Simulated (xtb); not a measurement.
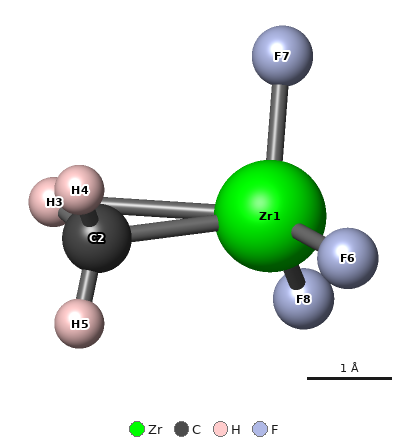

The starting structure (ball-and-stick view, seen at a tilt; atoms are numbered from 1 in the order of the input). Sticks mark near contacts.

## Geometry relaxation, with input and output: CH3F3Zr (part 1 of 3)

System: CH3F3Zr.
Method: GFN2-xTB (xtb 6.7.1).

The input (coord)
```
$coord
     -0.042802296723     -0.154220549031     -1.889499357491  zr
      0.015495754222     -0.045334529730      2.187339091993  c
     -1.896680316764      0.183322331350      2.694277022185  h
      1.028048806319      1.630644672940      2.774061259167  h
      0.754888895004     -1.746749446037      2.886254299186  h
      3.291695039224     -0.050928119059     -2.848799927396  f
     -1.611823000738      3.032915943718     -2.760984354384  f
     -1.757709857559     -3.022125607547     -2.968627460958  f
$end
```

Hardware: 1 thread of Intel Xeon @ 2.60GHz (Ice Lake), 24 GiB of memory available, shared host.

Run as:
```bash
xtb coord --gfn 2 --ohess extreme --parallel 1 | tee coord.out
```

What the program printed
```
* xtb version 6.7.1
   ID    Z sym.   atoms
    1   40 zr     1
    2    6 c      2
    3    1 h      3-5
    4    9 f      6-8

           -------------------------------------------------
          |                Calculation Setup                |
           -------------------------------------------------

          program call               : xtb coord --gfn 2 --ohess extreme --parallel 1
          coordinate file            : coord
          omp threads                :                     1

           -------------------------------------------------
          |                 G F N 2 - x T B                 |
           -------------------------------------------------

      * Hamiltonian:
        H0-scaling (s, p, d)           1.850000    2.230000    2.230000
        zeta-weighting                 0.500000
      * Dispersion:
        s8                             2.700000
        a1                             0.520000
        a2                             5.000000
        s9                             5.000000
      * Repulsion:
        kExp                           1.500000    1.000000
        rExp                           1.000000
      * Coulomb:
        alpha                          2.000000
        third order                    shell-resolved
        anisotropic                    true
        a3                             3.000000
        a5                             4.000000
        cn-shift                       1.200000
        cn-exp                         4.000000
        max-rad                        5.000000

          ...................................................
          :                      SETUP                      :
          :.................................................:
          :  # basis functions                  29          :
          :  # atomic orbitals                  28          :
          :  # shells                           14          :
          :  # electrons                        32          :
          :  max. iterations                   250          :
          :  Hamiltonian                  GFN2-xTB          :
          :  restarted?                      false          :
          :  GBSA solvation                  false          :
          :  PC potential                    false          :
          :  electronic temp.          300.0000000     K    :
          :  accuracy                    1.0000000          :
          :  -> integral cutoff          0.2500000E+02      :
          :  -> integral neglect         0.1000000E-07      :
          :  -> SCF convergence          0.1000000E-05 Eh   :
          :  -> wf. convergence          0.1000000E-03 e    :
          :  Broyden damping             0.4000000          :
          :  net charge                          0          :
          :  unpaired electrons                  0          :
          ...................................................

 iter      E             dE          RMSdq      gap      omega  full diag
   1    -19.7476085 -0.197476E+02  0.117E+01    2.14       0.0  T
   2    -19.8461626 -0.985542E-01  0.438E+00    4.05       1.0  T
   3    -19.8596028 -0.134401E-01  0.434E+00    3.21       1.0  T
   4    -19.8576034  0.199934E-02  0.368E+00    3.00       1.0  T
   5    -19.8605998 -0.299632E-02  0.711E-01    3.35       1.0  T
   6    -19.8606077 -0.796462E-05  0.258E-01    3.37       1.0  T
   7    -19.8606121 -0.432812E-05  0.700E-02    3.40       1.0  T
   8    -19.8606129 -0.802763E-06  0.124E-02    3.39       2.8  T
   9    -19.8606129 -0.646307E-07  0.165E-03    3.39      21.4  T
  10    -19.8606129 -0.336726E-08  0.135E-03    3.39      26.2  T
  11    -19.8606129 -0.827043E-09  0.180E-04    3.39     196.8  T
  12    -19.8606129 -0.395133E-10  0.876E-05    3.39     403.6  T

   *** convergence criteria satisfied after 12 iterations ***

         #    Occupation            Energy/Eh            Energy/eV
      -------------------------------------------------------------
         1        2.0000           -0.8609980             -23.4289
       ...           ...                  ...                  ...
        10        2.0000           -0.5005496             -13.6206
        11        2.0000           -0.4983801             -13.5616
        12        2.0000           -0.4942717             -13.4498
        13        2.0000           -0.4928885             -13.4122
        14        2.0000           -0.4893441             -13.3157
        15        2.0000           -0.4874169             -13.2633
        16        2.0000           -0.4109200             -11.1817 (HOMO)
        17                         -0.2863945              -7.7932 (LUMO)
        18                         -0.2838083              -7.7228
        19                         -0.2451144              -6.6699
        20                         -0.2404369              -6.5426
        21                         -0.2322995              -6.3212
       ...                                ...                  ...
        28                          0.7098510              19.3160
      -------------------------------------------------------------
                  HL-Gap            0.1245256 Eh            3.3885 eV
             Fermi-level           -0.3486572 Eh           -9.4874 eV

 SCC (total)                   0 d,  0 h,  0 min,  0.004 sec
 SCC setup                      ...        0 min,  0.000 sec (  1.403%)
 Dispersion                     ...        0 min,  0.000 sec (  0.642%)
 classical contributions        ...        0 min,  0.000 sec (  0.272%)
 integral evaluation            ...        0 min,  0.001 sec ( 15.403%)
 iterations                     ...        0 min,  0.002 sec ( 52.210%)
 molecular gradient             ...        0 min,  0.001 sec ( 28.582%)
 printout                       ...        0 min,  0.000 sec (  1.314%)

         :::::::::::::::::::::::::::::::::::::::::::::::::::::
         ::                     SUMMARY                     ::
         :::::::::::::::::::::::::::::::::::::::::::::::::::::
         :: total energy             -19.756239288611 Eh    ::
         :: gradient norm              0.071702086647 Eh/a0 ::
         :: HOMO-LUMO gap              3.388513284623 eV    ::
         ::.................................................::
         :: SCC energy               -19.860609902436 Eh    ::
         :: -> isotropic ES            0.082849727433 Eh    ::
         :: -> anisotropic ES         -0.005891478965 Eh    ::
         :: -> anisotropic XC         -0.003846529961 Eh    ::
         :: -> dispersion             -0.002763239828 Eh    ::
         :: repulsion energy           0.104370613825 Eh    ::
         :: add. restraining           0.000000000000 Eh    ::
         :: total charge              -0.000000000000 e     ::
         :::::::::::::::::::::::::::::::::::::::::::::::::::::

      -----------------------------------------------------------
     |                   =====================                   |
     |                        A N C O P T                        |
     |                   =====================                   |
     |               Approximate Normal Coordinate               |
     |                Rational Function Optimizer                |
      -----------------------------------------------------------
      -----------------------------------------------------------
     |                   =====================                   |
     |                        A N C O P T                        |
     |                   =====================                   |
     |               Approximate Normal Coordinate               |
     |                Rational Function Optimizer                |
      -----------------------------------------------------------

          ...................................................
          :                      SETUP                      :
          :.................................................:
          :   optimization level           extreme          :
          :   max. optcycles                   200          :
          :   ANC micro-cycles                  20          :
          :   degrees of freedom                18          :
          :.................................................:
          :   RF solver                   davidson          :
          :   write xtbopt.log                true          :
          :   linear?                        false          :
          :   energy convergence         0.5000000E-07 Eh   :
          :   grad. convergence          0.5000000E-04 Eh/α :
          :   maxmium RF displ.          1.0000000          :
          :   Hlow (freq-cutoff)         0.1000000E-01      :
          :   Hmax (freq-cutoff)         5.0000000          :
          :   S6 in model hess.         20.0000000          :
          ...................................................

generating ANC from exact Hessian ...
Using Lindh-Hessian (1995)
 Shifting diagonal of input Hessian by    7.4421126185234728E-003
 Lowest  eigenvalues of input Hessian
    0.000000    0.000000    0.000000    0.000000    0.000000    0.000000
    0.010000    0.010668    0.011468    0.016384    0.020012    0.021775
    0.029719    0.036365    0.075341    0.155044    0.169469    0.212105
 Highest eigenvalues
    0.391170    0.666412    0.694086    0.833526    1.164323    1.247465

........................................................................
.............................. CYCLE    1 ..............................
........................................................................

 iter      E             dE          RMSdq      gap      omega  full diag
   1    -19.8606129 -0.198606E+02  0.217E-06    3.39       0.0  T
   2    -19.8606129  0.284217E-13  0.282E-06    3.39   12534.3  T
   3    -19.8606129 -0.355271E-14  0.286E-06    3.39   12377.3  T
     SCC iter.                  ...        0 min,  0.001 sec
     gradient                   ...        0 min,  0.001 sec
 * total energy  :   -19.7562393 Eh     change       -0.8526513E-12 Eh
   gradient norm :     0.0717020 Eh/α   predicted     0.0000000E+00 (-100.00%)
   displ. norm   :     0.2759938 α      lambda       -0.1215735E-01
   maximum displ.:     0.1752258 α      in ANC's #9, #7, #5, ...

........................................................................
.............................. CYCLE    2 ..............................
........................................................................

 iter      E             dE          RMSdq      gap      omega  full diag
   1    -19.8499428 -0.198499E+02  0.143E+00    3.31       0.0  T
   2    -19.8502515 -0.308606E-03  0.720E-01    3.43       1.0  T
   3    -19.8502880 -0.365713E-04  0.577E-01    3.37       1.0  T
   4    -19.8503170 -0.289731E-04  0.206E-01    3.39       1.0  T
   5    -19.8503197 -0.271991E-05  0.882E-02    3.40       1.0  T
   6    -19.8503209 -0.115241E-05  0.610E-03    3.41       5.8  T
   7    -19.8503209 -0.383962E-07  0.237E-03    3.41      14.9  T
   8    -19.8503209 -0.135057E-08  0.700E-04    3.41      50.5  T
   9    -19.8503209 -0.230649E-09  0.524E-04    3.41      67.5  T
     SCC iter.                  ...        0 min,  0.001 sec
     gradient                   ...        0 min,  0.001 sec
 * total energy  :   -19.7632902 Eh     change       -0.7050909E-02 Eh
   gradient norm :     0.0248281 Eh/α   predicted    -0.6541701E-02 (  -7.22%)
   displ. norm   :     0.1419037 α      lambda       -0.1790948E-02
   maximum displ.:     0.1010118 α      in ANC's #2, #7, #15, ...

........................................................................
.............................. CYCLE    3 ..............................
........................................................................

 iter      E             dE          RMSdq      gap      omega  full diag
   1    -19.8494226 -0.198494E+02  0.560E-01    3.53       0.0  T
   2    -19.8494337 -0.110670E-04  0.384E-01    3.51       1.0  T
   3    -19.8494329  0.793487E-06  0.914E-02    3.52       1.0  T
   4    -19.8494359 -0.306225E-05  0.224E-02    3.51       1.6  T
   5    -19.8494361 -0.132246E-06  0.126E-02    3.51       2.8  T
   6    -19.8494361 -0.191029E-08  0.706E-03    3.51       5.0  T
   7    -19.8494361 -0.800177E-08  0.142E-03    3.51      24.9  T
   8    -19.8494361 -0.183324E-09  0.382E-04    3.51      92.6  T
   9    -19.8494361 -0.923350E-11  0.367E-05    3.51     963.0  T
     SCC iter.                  ...        0 min,  0.002 sec
     gradient                   ...        0 min,  0.001 sec
 * total energy  :   -19.7642238 Eh     change       -0.9336226E-03 Eh
   gradient norm :     0.0050114 Eh/α   predicted    -0.9135054E-03 (  -2.15%)
   displ. norm   :     0.0503732 α      lambda       -0.8527625E-04
   maximum displ.:     0.0392806 α      in ANC's #6, #3, #5, ...

........................................................................
.............................. CYCLE    4 ..............................
........................................................................

 iter      E             dE          RMSdq      gap      omega  full diag
   1    -19.8500752 -0.198501E+02  0.191E-01    3.52       0.0  T
   2    -19.8500757 -0.490301E-06  0.126E-01    3.52       1.0  T
   3    -19.8500755  0.180665E-06  0.280E-02    3.52       1.3  T
   4    -19.8500759 -0.311301E-06  0.601E-03    3.52       5.9  T
   5    -19.8500759 -0.407294E-08  0.203E-03    3.52      17.4  T
   6    -19.8500759 -0.239133E-09  0.116E-04    3.52     305.4  T
   7    -19.8500759 -0.434497E-11  0.659E-05    3.52     536.6  T
     SCC iter.                  ...        0 min,  0.001 sec
     gradient                   ...        0 min,  0.001 sec
 * total energy  :   -19.7642804 Eh     change       -0.5657078E-04 Eh
   gradient norm :     0.0030921 Eh/α   predicted    -0.4274694E-04 ( -24.44%)
   displ. norm   :     0.0487587 α      lambda       -0.3904761E-04
   maximum displ.:     0.0267458 α      in ANC's #2, #3, #6, ...
```

Run time: the xtb run behind this (8 atoms in its input) took 0.2 s (wall time) on one thread of Intel Xeon at 2.6 GHz (Ice Lake). The machine was shared with other jobs.
